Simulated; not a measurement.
**HfO₂ (slab): density, localisation and related maps**

The calculation's input:

```
crystal:
  lattice:
    - [2.943, 0.0, 0.0]
    - [-1.4715, 2.5487127633, 0.0]
    - [0.0, 0.0, 32.0]
  atoms:
    - { symbol: Hf, position: [0.0, 0.0, 0.5] }
    - { symbol: O, position: [0.3333333333, 0.6666666667, 0.53896875] }
    - { symbol: O, position: [0.3333333333, 0.6666666667, 0.46103125] }
  periodic: [true, true, false]
basis:
  ecutwfc: 420
kpoints:
  mp_grid: { grid: [12, 12, 1] }
hamiltonian:
  xc: pbe
  pseudopotentials: { kind: paw, paw: { folder: soft_1 } }
  dispersion: d3bj
scf:
  occupations: { method: gaussian, width: 0.02 }
output:
  forces: true
  stress: true
  eigenvalues: true
  write_density: true
  write_potential: true
  elf: true
  volumetric_format: npy
```

Command:

```sh
dft run input.yaml --threads 1 --pin off --max-ram 3072MiB --backend cpu --events-out ev --progress --plain --runs-dir out
```

A point of a scan over the structure, not its minimum; not relaxed (largest force 1.2 eV/Å); PAW files of the earlier set (soft_1).

The calculation used DFT PBE+D3(BJ), scalar-relativistic, plane waves, PAW.

Core electrons are frozen (PAW), and the valence fields are smoothed inside the atomic spheres.

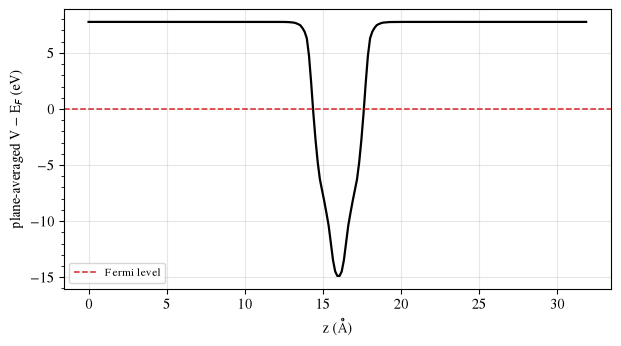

Figure 1. Plane average of the electrostatic potential (local pseudopotential plus Hartree) felt by an electron across the slab.

How far above the Fermi level of the calculation is the vacuum level?

7.8 eV. The slab has a gap, so the Fermi level lies inside it and this isn't a work function in the metallic sense.

How thick is the slab, and how wide the vacuum?

The outermost nuclei are 2.5 Å apart, in 3 atomic planes; the vacuum between periodic images is 29.5 Å wide.

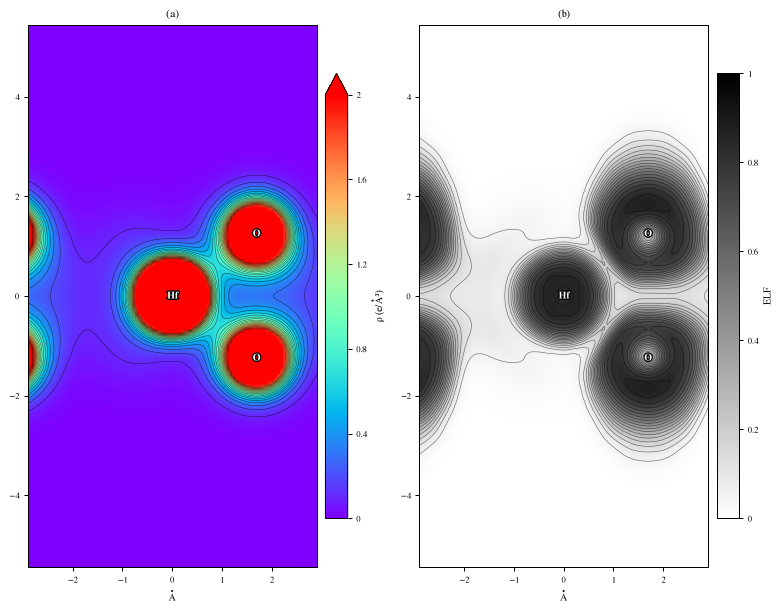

Figure 2. (a) valence electron density; (b) ELF on the (110) plane of the calculation cell, a cut from vacuum to vacuum.

Interpret the plot.

The section cuts through Hf and O sites. Hf–O (2.11 Å): ρ is about 0.69 e/Å³ halfway; the ELF peaks at about 0.80 in the valence shell of O, 0.6 Å from its nucleus, and drops to about 0.20 between the two atoms: no localised pair shows between them. The density dies away to nearly zero in the vacuum. The features right at Hf lie inside the PAW spheres, where the map follows smoothed inner orbitals and isn't to be read closely.

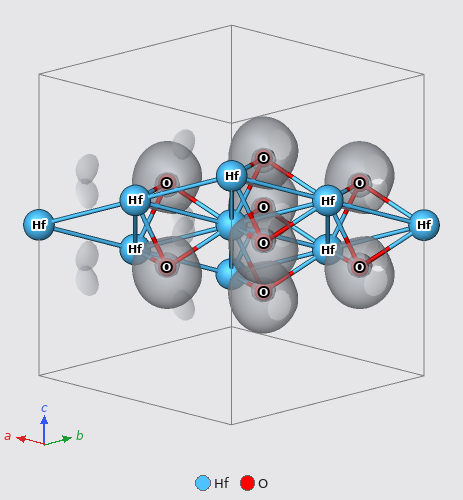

Figure 3. Isosurface of the ELF at 0.65 (grey), seen at an oblique angle. Core shells and regions of very low density are left out. Sticks mark near contacts.

Identify the bonds, lone pairs and shells in this picture.

The ELF exceeds this value in two regions wrapped around O (the valence shell of each), counted in one cell of 3 atoms. Counts are for one cell; the picture repeats the cell along the surface. Along the contacts the grid gives the following. Hf–Hf (2.94 Å): the ELF is about 0.15 at the midpoint: no shared electron pair shows on this line.

Time and hardware: the PBE+D3(BJ) single point behind this (3 atoms in its input) took 21 s (wall time) on one thread of Arm Neoverse V1, with a peak memory of 0.42 GiB. The host was shared with other jobs. The program was a development build.
